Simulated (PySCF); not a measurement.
# C4H10OSi: what the fields show

The calculation's input:

```
{"job": {"kind": "uv", "xc": "B3LYP", "basis": "def2-SVPD", "nstates": 8, "ntriplets": 3}, "charge": 0, "multiplicity": 1}
C     -1.889517    -0.559247    -0.169992
C     -0.480041    -0.085587    -0.493062
C      0.594597    -0.951123     0.173366
C      1.878931    -0.125534     0.206195
O      1.561069     1.216201     0.504978
Si     0.030322     1.650433     0.129834
H     -2.074835    -0.514510     0.901111
H     -2.041268    -1.586816    -0.500411
H     -2.623028     0.070953    -0.667428
H     -0.343294    -0.138522    -1.578426
H      0.754714    -1.898875    -0.342422
H      0.289489    -1.165055     1.199920
H      2.578844    -0.482470     0.966736
H      2.380020    -0.154217    -0.768304
H      0.036041     2.665071    -0.919134
H     -0.659646     2.068243     1.345628
```

Run with:

```sh
OMP_NUM_THREADS=1 python probes_run.py task.json out
```

Geometry: GFN2-xTB.

Method: B3LYP/def2-SVPD, SCF density, gas phase (PySCF 2.14.0).

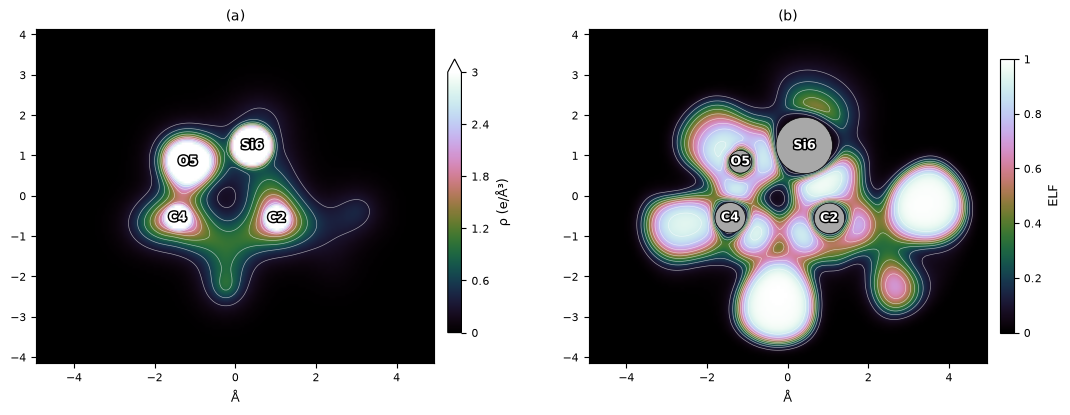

Figure 1. (a) electron density; (b) ELF on the plane of atoms C4, O5 and Si6. Grey discs cover the atomic cores in the ELF map.

**Interpret the plot.**

Atoms in the plane: C, O and Si.
C–O (1.41 Å): the density is about 2 e/Å³ at the midpoint, with its minimum of 1.7 e/Å³ about 0.5 Å from C; the ELF peaks at about 0.90 between the atoms; a polar covalent bond.
Si–O (1.63 Å): ρ at the midpoint is about 1.2 e/Å³; the ELF peaks at about 0.90 between the atoms; a polar covalent bond.
C–Si (1.91 Å): ρ at the midpoint is about 0.93 e/Å³; the ELF peaks at about 0.95 between the atoms, as expected for a covalent bond.
The ELF also peaks beside O5, away from the bonds: lone-pair regions.

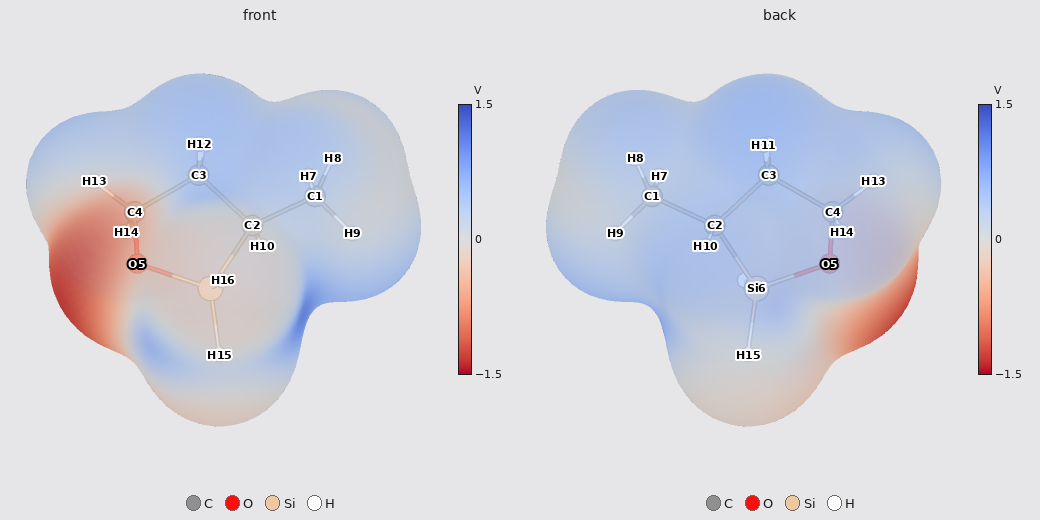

Figure 2. The electrostatic potential painted on the density surface at 0.001 e/bohr³, seen from the front and from behind; red is negative and blue positive.

**Describe the electrostatic potential map.**

The most negative region (about −1.3 V) lies over O5, the most positive (about +1.0 V) over Si6. O5 is a likely acceptor of a hydrogen bond.

**How polar is the molecule by this calculation?**

Its dipole moment is 1.65 D.

Time and hardware: the TDDFT B3LYP/def2-SVPD run behind this (16 atoms in its input) took 17 s on one thread of AMD EPYC 9R45, with a peak memory of 0.82 GiB. The host was shared, so the time is rough.
